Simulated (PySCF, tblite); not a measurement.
# C₃H₄BF₂O₂ radical: geometry, infrared bands and EPR parameters

Aim: predict the infrared bands and EPR parameters of C₃H₄BF₂O₂ radical (`O=C(O)[CH]CB(F)F`).

Computed with tblite 0.8.0 and PySCF 2.14.0, with density-fitted response routines of our own, on a single molecule in the gas phase. Atoms count from 0, in the outputs and in this text.

## (1) The starting structure

12 atoms, charge 0, multiplicity 2; geometry from: force field or distance geometry start.

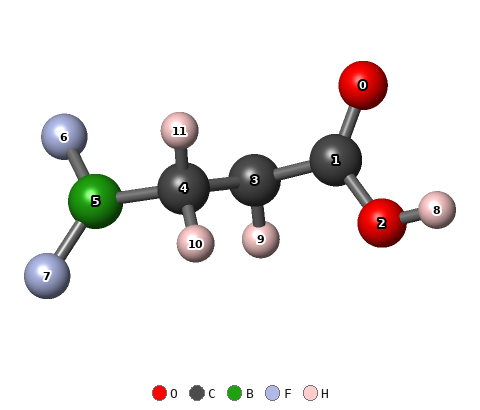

The starting geometry (oxygen red, carbon dark grey, boron green, fluorine light blue, hydrogen pink), atoms numbered.

## (2) Geometry optimisation with GFN2-xTB

Job settings and geometry (Å):

```
{"job": {"kind": "relax", "xc": "GFN2-xTB", "basis": "xTB"}, "charge": 0, "multiplicity": 2}
O      2.069000     1.586100     0.431700
C      1.586900     0.576800    -0.153400
O      2.410800    -0.538200    -0.374100
C      0.155000     0.554100    -0.556900
C     -0.678600    -0.253700     0.456200
B     -2.225400    -0.145700     0.076900
F     -2.877200     1.144800     0.076200
F     -2.968900    -1.332300    -0.226900
H      3.380200    -0.537200    -0.096700
H      0.060400     0.116900    -1.566100
H     -0.372500    -1.321400     0.431600
H     -0.538600     0.149100     1.475400
```

On the command line:

```sh
$ OMP_NUM_THREADS=1 python probes_run.py task.json out
```

The driver reads the jobs from task.json and runs them one after another.

Log:

```text
step      E/eV     max force
  0    -741.85295    4.729
  1    -742.48380    5.331
  2    -742.91534    2.271
  3    -743.03344    1.012
  4    -743.10900    0.610
  5    -743.12193    0.468
  6    -743.14099    0.338
  7    -743.14984    0.399
  8    -743.15888    0.306
  9    -743.16488    0.230
 10    -743.17059    0.200
 11    -743.17566    0.215
 12    -743.18138    0.206
 13    -743.18811    0.300
 14    -743.19775    0.364
 15    -743.21328    0.356
 16    -743.23442    0.661
 17    -743.25992    0.763
 18    -743.31021    0.578
 19    -743.33155    0.900
 20    -743.34533    0.983
 21    -743.37303    0.424
 22    -743.39618    0.440
 23    -743.43274    0.823
 24    -743.46938    0.817
 25    -743.51928    1.063
 26    -743.55763    0.798
 27    -743.59591    1.333
 28    -743.63759    0.540
 29    -743.66942    0.431
 30    -743.70662    0.589
 31    -743.71757    0.391
 32    -743.72618    0.212
 33    -743.73220    0.227
 34    -743.73675    0.216
 35    -743.74068    0.155
 36    -743.74354    0.167
 37    -743.74589    0.229
 38    -743.74801    0.183
 39    -743.74983    0.177
 40    -743.75137    0.119
 41    -743.75282    0.103
 42    -743.75437    0.092
 43    -743.75650    0.118
 44    -743.75918    0.169
 45    -743.76199    0.185
 46    -743.76465    0.166
 47    -743.76712    0.142
 48    -743.76933    0.139
 49    -743.77139    0.134
 50    -743.77355    0.166
 51    -743.77515    0.176
 52    -743.77737    0.168
 53    -743.78010    0.136
 54    -743.78250    0.113
 55    -743.78397    0.101
 56    -743.78496    0.096
 57    -743.78606    0.098
 58    -743.78745    0.134
 59    -743.78894    0.118
 60    -743.79031    0.113
 61    -743.79196    0.140
 62    -743.79415    0.155
 63    -743.79713    0.133
 64    -743.79970    0.161
 65    -743.80231    0.181
 66    -743.80460    0.174
 67    -743.80759    0.136
 68    -743.81049    0.136
 69    -743.81430    0.201
 70    -743.81778    0.168
 71    -743.82230    0.265
 72    -743.82571    0.285
 73    -743.83098    0.244
 74    -743.83630    0.285
 75    -743.84107    0.291
 76    -743.84413    0.123
 77    -743.84544    0.109
 78    -743.84676    0.136
 79    -743.84791    0.089
 80    -743.84992    0.134
 81    -743.85090    0.151
 82    -743.85193    0.157
 83    -743.85288    0.132
 84    -743.85376    0.092
 85    -743.85449    0.065
 86    -743.85488    0.062
 87    -743.85507    0.038
 88    -743.85522    0.043
 89    -743.85538    0.043
 90    -743.85563    0.059
 91    -743.85587    0.045
 92    -743.85613    0.053
 93    -743.85634    0.048
 94    -743.85654    0.041
 95    -743.85674    0.047
 96    -743.85693    0.039
 97    -743.85709    0.042
 98    -743.85722    0.037
 99    -743.85731    0.031
100    -743.85738    0.023
101    -743.85741    0.016
102    -743.85744    0.017
103    -743.85748    0.018
104    -743.85755    0.030
105    -743.85768    0.042
106    -743.85788    0.055
107    -743.85813    0.060
108    -743.85844    0.062
109    -743.85887    0.078
110    -743.85964    0.090
111    -743.86094    0.117
112    -743.86272    0.117
113    -743.86461    0.148
114    -743.85938    0.495
115    -743.86626    0.128
116    -743.86687    0.100
117    -743.86818    0.062
118    -743.86981    0.119
119    -743.87081    0.111
120    -743.87143    0.094
121    -743.87010    0.297
122    -743.87185    0.093
123    -743.87196    0.056
124    -743.87207    0.021
125    -743.87211    0.024
126    -743.87215    0.024
127    -743.87218    0.019
128    -743.87221    0.019
129    -743.87224    0.025
130    -743.87227    0.027
131    -743.87231    0.020
132    -743.87232    0.008
```

The steps of the relaxation: (not every step is listed)

```tsv
step	energy from step 0 (eV)	largest force (eV/Å)
0	0.0000	4.7294
1	-0.6309	5.3313
2	-1.0624	2.2712
3	-1.1805	1.0122
4	-1.2561	0.6099
5	-1.2690	0.4676
6	-1.2880	0.3383
7	-1.2969	0.3992
8	-1.3059	0.3064
19	-1.4786	0.9005
30	-1.8537	0.5887
41	-1.8999	0.1031
52	-1.9244	0.1682
63	-1.9442	0.1332
74	-1.9834	0.2846
85	-2.0015	0.0653
96	-2.0040	0.0393
107	-2.0052	0.0598
118	-2.0169	0.1192
127	-2.0192	0.0195
128	-2.0193	0.0192
129	-2.0193	0.0246
130	-2.0193	0.0271
131	-2.0194	0.0195
132	-2.0194	0.0077
```

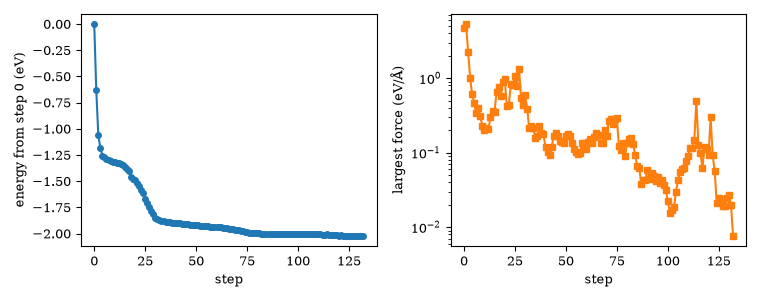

Energy and force, step by step.

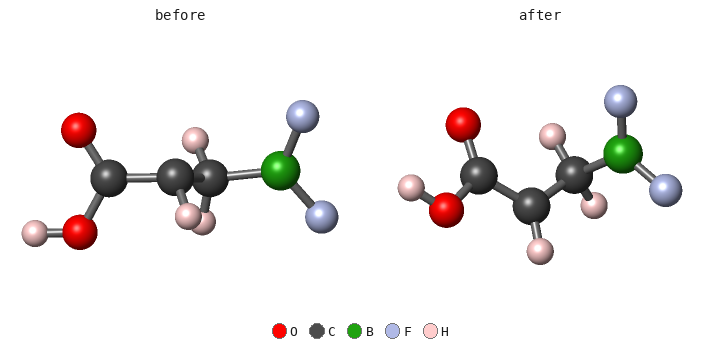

The geometry before (left) and after (right).

Distances of close pairs at the start and the end, largest changes first:

```tsv
bond	before (Å)	after (Å)	change (Å)
B5–F6	1.446	1.309	-0.137
B5–F7	1.433	1.315	-0.118
C3–C4	1.541	1.472	-0.069
C1–C3	1.488	1.434	-0.054
C1–O2	1.404	1.354	-0.050
O0–C1	1.262	1.217	-0.045
O2–H8	1.008	0.969	-0.039
C3–H9	1.104	1.077	-0.027
```

The end geometry stands in the next job.

## (3) Harmonic vibrations with GFN2-xTB

Job settings and geometry (Å):

```
{"job": {"kind": "ir", "xc": "GFN2-xTB", "basis": "xTB"}, "charge": 0, "multiplicity": 2}
O      1.515277     1.188855     0.794038
C      1.387819     0.360334    -0.088198
O      2.278782     0.251266    -1.101488
C      0.329940    -0.603071    -0.178846
C     -0.777102    -0.596939     0.791164
B     -1.853887     0.240690    -0.042228
F     -1.966740     1.542317     0.041615
F     -2.616998    -0.329774    -0.948991
H      2.978285     0.912157    -0.986754
H      0.334577    -1.291946    -1.006901
H     -1.133320    -1.603284     1.004526
H     -0.475436    -0.071290     1.696036
```

Log:

```text
mode    cm-1     km/mol
  1      42.0      0.19
  2      45.4      1.23
  3      69.4      1.35
  4     179.4      3.92
  5     200.1      5.90
  6     306.7      0.32
  7     423.9     37.30
  8     452.8     57.45
  9     505.5     44.64
 10     532.2     62.61
 11     602.3     23.46
 12     612.8     68.29
 13     710.0    104.81
 14     740.1     20.80
 15     838.8     16.73
 16     927.7      2.19
 17    1069.9     73.03
 18    1099.6    467.34
 19    1144.6     76.78
 20    1170.3     48.45
 21    1201.4    143.08
 22    1236.6    318.30
 23    1319.5    371.32
 24    1367.3     70.95
 25    1415.1     30.47
 26    1667.3    330.17
 27    2993.4      2.22
 28    3018.8      2.35
 29    3116.0      4.65
 30    3471.3     52.77
```

The strongest bands and the atoms that carry them (share of the mass-weighted mode):

```tsv
cm⁻¹	km/mol	atoms
710	104.8	C1 39 %, H9 19 %, C3 17 %
1070	73.0	H9 45 %, H10 18 %, H11 11 %
1100	467.3	O2 31 %, C1 22 %, H8 14 %
1145	76.8	H10 41 %, C4 28 %, H9 13 %
1201	143.1	H8 42 %, C1 18 %
1237	318.3	B5 60 %, F7 14 %
1320	371.3	B5 71 %, F6 16 %
1667	330.2	C1 63 %, O0 33 %
```

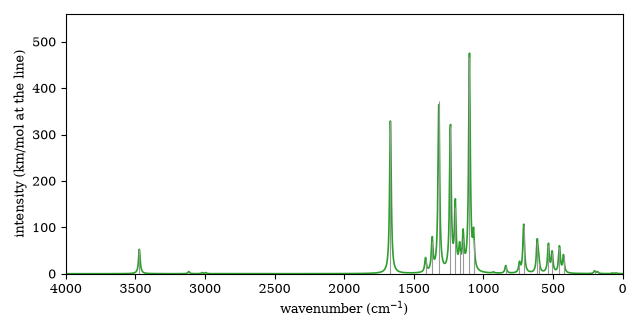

The infrared spectrum from these modes, unscaled. Lines are broadened to a width of 14 cm⁻¹ (Lorentzian).

## (4) EPR parameters: B3LYP/pcH-1

Settings changed since step 3:

```diff
@@ -1,2 +1,2 @@
-{"job": {"kind": "ir", "xc": "GFN2-xTB", "basis": "xTB"}, "charge": 0, "multiplicity": 2}
+{"job": {"kind": "epr", "basis": "pcH-1"}, "charge": 0, "multiplicity": 2}
 O      1.515277     1.188855     0.794038
```

Method: UKS B3LYP, pcH-1 on B C F H O, non-relativistic, mean-field spin-orbit, GIAO.

Log:

```text
UKS, coarse grid
  cycle   1  E = -491.60302351  |g| = 8.41e-01
  cycle   2  E = -490.42508296  |g| = 1.80e+00
  cycle   3  E = -491.74057833  |g| = 4.97e-01
  cycle   4  E = -491.84286339  |g| = 8.75e-02
  cycle   5  E = -491.84512542  |g| = 7.24e-02
  cycle   6  E = -491.84716735  |g| = 1.55e-02
  cycle   7  E = -491.84730685  |g| = 5.56e-03
  cycle   8  E = -491.84733308  |g| = 3.49e-03
  cycle   9  E = -491.84734185  |g| = 1.35e-03
  cycle  10  E = -491.84734304  |g| = 5.84e-04
UKS, final grid
  cycle   1  E = -491.84737572  |g| = 9.32e-04
  cycle   2  E = -491.84737463  |g| = 2.04e-03
  cycle   3  E = -491.84737610  |g| = 1.90e-04
  cycle   4  E = -491.84737612  |g| = 8.82e-05
  cycle   5  E = -491.84737613  |g| = 5.69e-05
  cycle   6  E = -491.84737613  |g| = 9.21e-06
E = -491.84737613 Eh   <S^2> = 0.7564 (exact 0.7500)
g shifts (ppm)      1          2          3
  rmc          -183       -183       -183
  gc             -7         39         29
  oz_so         155       1429       3444
  total         -35       1286       3290
hyperfine (MHz)  atom isotope    a_iso     a_fc   dipolar eigenvalues
    0   17O     -11.47     -11.47    -53.40     26.59     26.80
    1   13C     -37.80     -37.80     -4.75     -0.11      4.86
    2   17O       1.94       1.94     -8.95      3.69      5.25
    3   13C      66.36      66.36    -65.88    -65.13    131.01
    4   13C     -20.17     -20.17     -6.21     -2.96      9.17
    5   11B      78.38      78.38     -5.90     -4.48     10.38
    6   19F      11.50      11.50    -25.72    -18.93     44.65
    7   19F       5.40       5.40    -22.48    -17.70     40.18
    8    1H      -3.95      -3.95     -2.70     -2.43      5.14
    9    1H     -53.09     -53.09    -31.12     -1.18     32.30
   10    1H      66.81      66.81     -4.73     -3.20      7.93
   11    1H      27.08      27.08     -4.48     -2.13      6.61
```

It took 41 s on 1 thread of INTEL XEON PLATINUM 8581C at 2.10GHz, shared host; peak memory 0.86 GiB.

Principal g values 2.00228, 2.00361, 2.00561; g(iso) = 2.00383, against 2.00232 for a free electron.

Hyperfine couplings; where a row names several nuclei, a(iso) is their mean (it holds for fast rotation or exchange) and the dipolar term the largest among them:

```tsv
nuclei	isotope	a(iso) (MHz)	a(iso) (G, at g = 2.0023)	largest dipolar term (MHz)
B5	11B	78.4	28.0	10.4
C3	13C	66.4	23.7	131.0
H9	1H	-53.1	-18.9	32.3
H10, H11	1H	46.9	16.8	7.9
C1	13C	-37.8	-13.5	4.9
C4	13C	-20.2	-7.2	9.2
O0	17O	-11.5	-4.1	-53.4
F6, F7	19F	8.5	3.0	44.6
H8	1H	-4.0	-1.4	5.1
O2	17O	1.9	0.7	-8.9
```

Mulliken spin populations:

```tsv
atom	value (e)
O0	0.17
C1	-0.06
O2	0.02
C3	0.84
C4	-0.04
B5	0.06
F6	0.01
F7	0.01
H8	0.00
H9	-0.04
H10	0.03
H11	0.01
```

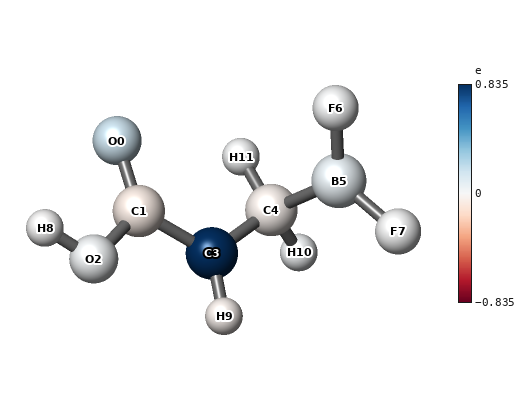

Mulliken spin populations, as colours on the atoms.

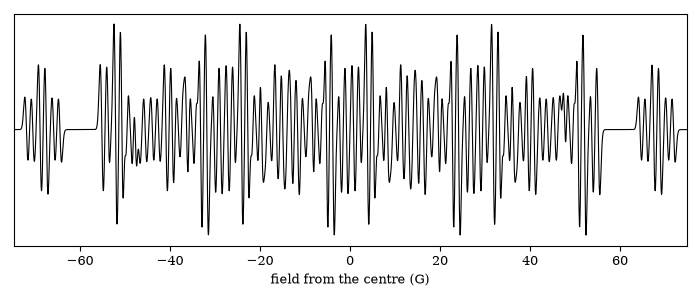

First-order isotropic spectrum (first derivative, main isotopes with spin only, couplings over 0.8 MHz, Gaussian width 0.4 G; couplings of the frozen geometry, rotation of groups not averaged beyond the rows shown).

Orbitals, density, ELF and potential are computed afterwards from the orbital file.

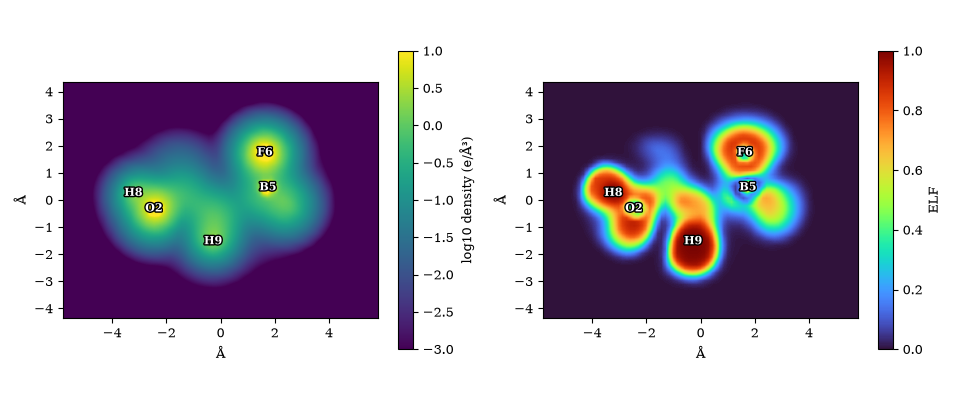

Density (left) and ELF (right) in a plane through or near 5 of the atoms.

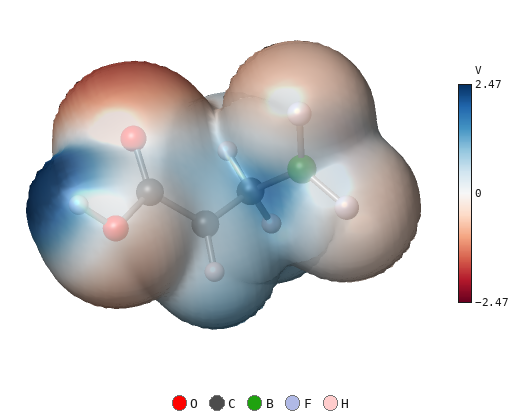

The potential that a unit positive charge feels on the 0.002 e/bohr³ surface, from -1.55 V near O0 to 2.47 V near H8.

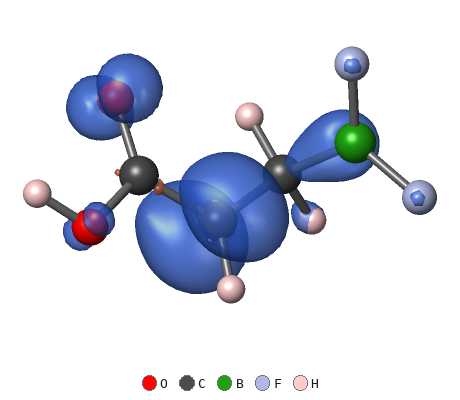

Spin density at ±0.04 e/Å³ (alpha excess blue, beta excess red).

## (5) Results

```
                                                                  quantity                  value
                                 strongest single infrared mode (GFN2-xTB)  1100 cm⁻¹, 467 km/mol
                                              zero-point energy (GFN2-xTB)          46.4 kcal/mol
                                                            g(iso) (B3LYP)                2.00383
                                                                      ⟨S²⟩     0.756 (exact 0.75)
                                        largest a(iso) (averaged by class)    11B on B5, 78.4 MHz
potential on the surface of density 0.002 e/bohr³, 1st and 99th percentile     -1.55 V and 2.47 V
```

What this shows: Over 132 steps the energy fell by 2.019 eV; of the close pairs, B5–F6 changed most, 1.446 to 1.309 Å. No mode is imaginary among the 30: a minimum at this level. The strongest single mode, at 1100 cm⁻¹, is spread over many atoms; the largest shares are those of O2, C1. GFN2-xTB is a fitted tight-binding method: band positions and strengths are rough. Its intensities can rank the bands wrongly. Most of the unpaired spin sits on C3 (0.84 e). The isotropic g lies 1.5 ppt above the free-electron value. These values are for one conformer; the search (at its own cheap level) found 2 more, at 0.77, 0.78 kcal/mol, and measured spectra average over such forms.

Hardware used for the timed runs behind this: one thread of Intel Xeon Platinum 8581C. The machines were shared with other jobs.
